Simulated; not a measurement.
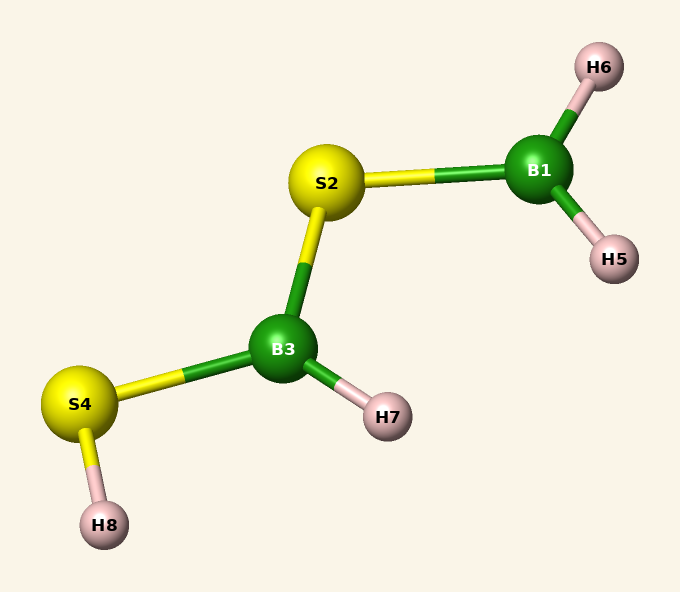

The computed structure is the end point of a PBE-D4/def2-SVP optimisation. No frequency run is at hand to confirm it as a minimum.

Give these bond angles: S2–B1–H5, S2–B1–H6, H5–B1–H6, B1–S2–B3, S2–B3–S4, S2–B3–H7, S4–B3–H7, B3–S4–H8.

```json
{"angle": "S2–B1–H5", "degrees": "120.9"}
{"angle": "S2–B1–H6", "degrees": "115.9"}
{"angle": "H5–B1–H6", "degrees": "123.1"}
{"angle": "B1–S2–B3", "degrees": "102.7"}
{"angle": "S2–B3–S4", "degrees": "117.0"}
{"angle": "S2–B3–H7", "degrees": "121.1"}
{"angle": "S4–B3–H7", "degrees": "121.9"}
{"angle": "B3–S4–H8", "degrees": "96.4"}
```

The run behind this (8 atoms in its input) needed 19 s of wall time on 2 threads of Intel Xeon Platinum 8124M. The host was shared with other jobs. The program was a development build.
